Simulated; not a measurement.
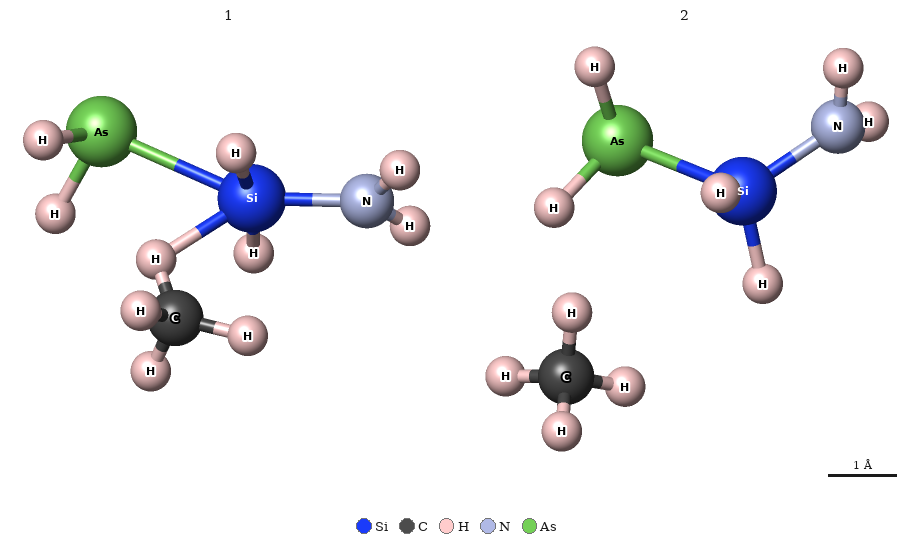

Two geometries of CH$_{10}$AsNSi (started from a transition state, displaced along its imaginary mode), drawn at one scale. One is the start of a relaxation, the other its converged end. Style: ball-and-stick. Shown at a tilt.

All numbers below come from RKS PBE0-D4/def2-TZVP. Settings: force threshold 0.005 eV/Å; at most 200 steps.

### Which geometry has the lower energy?

Structure 2 is the relaxed one. An H atom moves most after the best rigid fit: 1.97 Å. By element the largest moves are H 1.97 Å, C 1.35 Å, N 1.21 Å, As 1.07 Å, Si 0.53 Å. Near-neighbour distances that change, for instance: H–Si 1.724 → 3.597 Å, C–Si 2.282 → 4.010 Å, As–Si 2.562 → 2.377 Å, C–H 1.134 → 1.090 Å. Bonds break, among them: H–Si (1.72 → 3.60 Å). Among the angles between lasting bonds that change: H–Si–H 170.4° → 110.3°, N–Si–As 155.2° → 114.2°, H–Si–As 87.9° → 111.3°. The energy falls by 2.531 eV in 73 accepted moves (88 points after the start). Largest force component: 3.9 eV/Å at the start, 0.0027 eV/Å at the end. The line search rejected the trial steps at points 13, 28, 30, 32, 45, 46, 49, 50 and more of the run, counted from 0. The forces were under the threshold at step 54 (counted from 0), but the run went on from there. The run took 3.7 min on 8 threads of Arm Neoverse V1 (shared host).
